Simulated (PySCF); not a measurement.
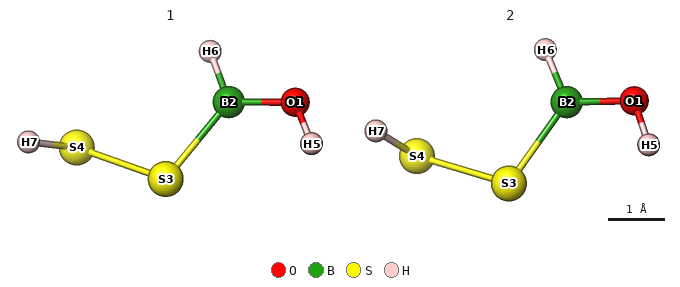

Two geometries of BH3S2O, drawn at one scale. One is the start of a relaxation, the other its converged end. Style: ball-and-stick. Shown at a tilt.

All numbers below come from RKS PBE0-D4/def2-TZVP, density fitting (PySCF 2.14.0). 

Q: Which of the two is the end point?

A: Structure 2 is the relaxed one. After 11 geometry steps the energy has fallen by 5.47 kJ/mol. The atom that moves furthest after the best rigid fit is H7 (0.24 Å). By element the largest moves are H 0.24 Å, S 0.16 Å, O 0.04 Å, B 0.04 Å. Some distances before and after: O1–B2 1.320 → 1.350 Å, B2–H6 1.167 → 1.191 Å, S4–H7 1.336 → 1.345 Å, S3–S4 2.065 → 2.059 Å. Bond angles that change, for instance: B2–O1–H5 120.0° → 115.7°. Among other motions, groups turn about S3–S4 by about 20°.

Run time: the PBE0-D4/def2-TZVP relaxation behind this (7 atoms in its input) took 60 s of wall time on 2 threads of AMD EPYC 9B45. The host was shared with other jobs, which can slow a run.
